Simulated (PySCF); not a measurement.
C$_{3}$H$_{10}$Si$_{2}$: NMR shielding calculation

System: C$_{3}$H$_{10}$Si$_{2}$.
Method: GIAO PBE0/pcSseg-1 NMR shielding, non-relativistic, gas phase (PySCF 2.14.0).

The geometry comes from this level: GFN2-xTB. Figures and captions count atoms from 1; the log counts them from 0 in places.

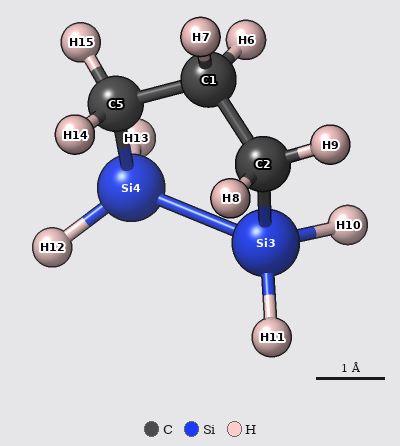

**Figure 1.** The structure (ball-and-stick view, seen at a tilt; atoms are numbered from 1 in the order of the input).

**Input file**
```
{"job": {"kind": "nmr", "xc": "PBE0", "basis": "pcSseg-1"}, "charge": 0, "multiplicity": 1}
C      0.216440    -1.247132    -0.346699
C     -1.154746    -0.813027     0.173699
Si    -1.347004     1.076456    -0.075029
Si     0.932704     1.452015     0.001170
C      1.339979    -0.402074     0.255850
H      0.235349    -1.144437    -1.435885
H      0.383397    -2.305531    -0.121145
H     -1.222065    -1.052953     1.237127
H     -1.935521    -1.387618    -0.325308
H     -2.020388     1.335961    -1.355004
H     -2.213118     1.632956     0.971081
H      1.504364     2.244568     1.096297
H      1.569071     1.928883    -1.234881
H      1.413598    -0.619450     1.323687
H      2.293525    -0.690628    -0.186873
```

The first line tells a small driver script what to run in PySCF; the rest is the geometry in Å.

Launched with:
```bash
OMP_NUM_THREADS=1 python <driver script> task.json out
```

**Log**
```
coarse grid: 12712 points
cycle   1  E = -698.8219560104  dE =  2.535e-01  |g| = 3.853e-01  |ddm| = 3.356e+00
cycle   2  E = -698.7956491930  dE =  2.631e-02  |g| = 4.920e-01  |ddm| = 8.088e-01
cycle   3  E = -698.8618408892  dE = -6.619e-02  |g| = 3.424e-02  |ddm| = 5.152e-01
cycle   4  E = -698.8621406449  dE = -2.998e-04  |g| = 1.120e-02  |ddm| = 5.500e-02
cycle   5  E = -698.8621718205  dE = -3.118e-05  |g| = 3.318e-03  |ddm| = 1.629e-02
cycle   6  E = -698.8621749782  dE = -3.158e-06  |g| = 5.285e-04  |ddm| = 3.854e-03
final grid: 111200 points
cycle   7  E = -698.8910147352  dE = -2.289e-05  |g| = 6.674e-03  |ddm| = 2.009e-02
cycle   8  E = -698.8910052270  dE =  9.508e-06  |g| = 8.878e-03  |ddm| = 1.436e-02
cycle   9  E = -698.8910263486  dE = -2.112e-05  |g| = 3.490e-04  |ddm| = 8.609e-03
cycle  10  E = -698.8910263771  dE = -2.855e-08  |g| = 4.798e-05  |ddm| = 5.239e-04
cycle  11  E = -698.8910263777  dE = -6.044e-10  |g| = 1.772e-05  |ddm| = 9.235e-05
```

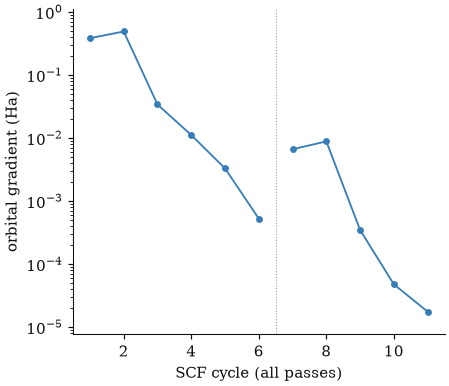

**Figure 2.** Convergence of the self-consistent field: orbital gradient against the SCF cycle. The dotted line marks the change from a coarse to the final integration grid. The first 6 cycles use a coarse grid, the final grid takes over at cycle 7, and the field converges after 11 cycles in all.

```
converged SCF energy = -698.8910263777

GIAO shielding tensors (ppm)
atom      isotropic    diamagn.    paramagn.     s11        s22        s33       span
  0 C      157.978     248.008     -90.031    140.095    162.400    171.438     31.343
  1 C      172.378     251.951     -79.574    156.850    166.646    193.638     36.787
  2 Si     422.842     880.095    -457.253    389.590    404.879    474.056     84.466
  3 Si     422.854     880.094    -457.240    389.741    404.803    474.018     84.277
  4 C      172.414     251.946     -79.531    156.911    166.658    193.674     36.763
  5 H       30.655      31.787      -1.132     25.996     28.584     37.385     11.390
  6 H       29.239      30.392      -1.153     23.042     27.636     37.039     13.997
  7 H       31.134      31.515      -0.381     26.112     28.710     38.580     12.468
  8 H       30.201      30.333      -0.132     24.705     27.736     38.162     13.457
  9 H       27.970      28.985      -1.015     24.340     25.272     34.296      9.956
 10 H       27.870      28.822      -0.952     24.309     25.201     34.102      9.792
 11 H       27.871      28.822      -0.952     24.309     25.201     34.101      9.792
 12 H       27.965      28.977      -1.012     24.337     25.268     34.290      9.953
 13 H       31.134      31.512      -0.378     26.106     28.710     38.586     12.480
 14 H       30.204      30.336      -0.132     24.706     27.741     38.165     13.459
```

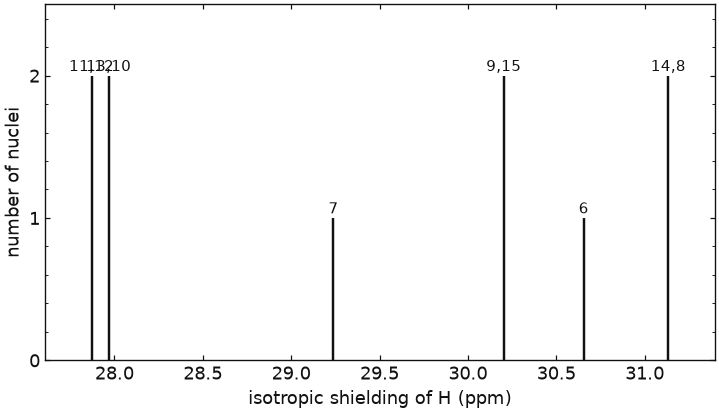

**Figure 3.** Isotropic shieldings of the hydrogen nuclei in this fixed geometry, labelled by atom number; shielding grows to the right, so chemical shift grows to the left. The least shielded is H11 (27.9 ppm), the most shielded H8 (31.1 ppm).

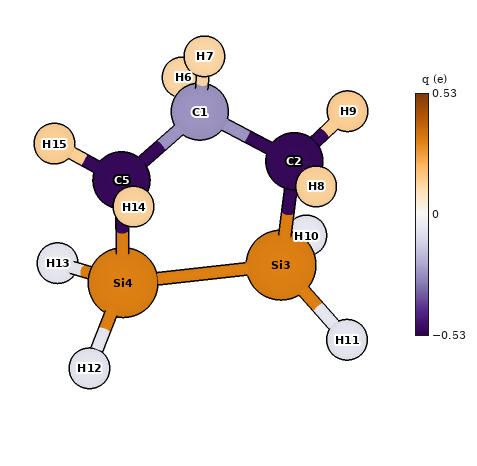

**Figure 4.** Mulliken charges, as the colour of each atom (ball-and-stick view, seen at a tilt; atoms are numbered from 1 in the order of the input; Mulliken charges depend strongly on the basis). By element: C −0.50 to −0.25, Si +0.32 and H −0.06 to +0.15 e.

**Results in brief**

| quantity | value |
| --- | --- |
| outcome | converged |
| total energy | −698.891026 hartree |
| HOMO | −7.69 eV |
| LUMO | 0.13 eV |
| dipole moment | 0.75 D |
| isotropic shielding, C | 158.0 to 172.4 ppm |
| isotropic shielding, Si | 422.8 ppm |
| isotropic shielding, H | 27.9 to 31.1 ppm |
| hardware | 1 CPU thread, shared host |
| wall time | 19 s |
| peak memory | 0.72 GiB |

Hardware used: one thread of Intel Xeon Platinum 8375C. The machine was shared with other jobs.
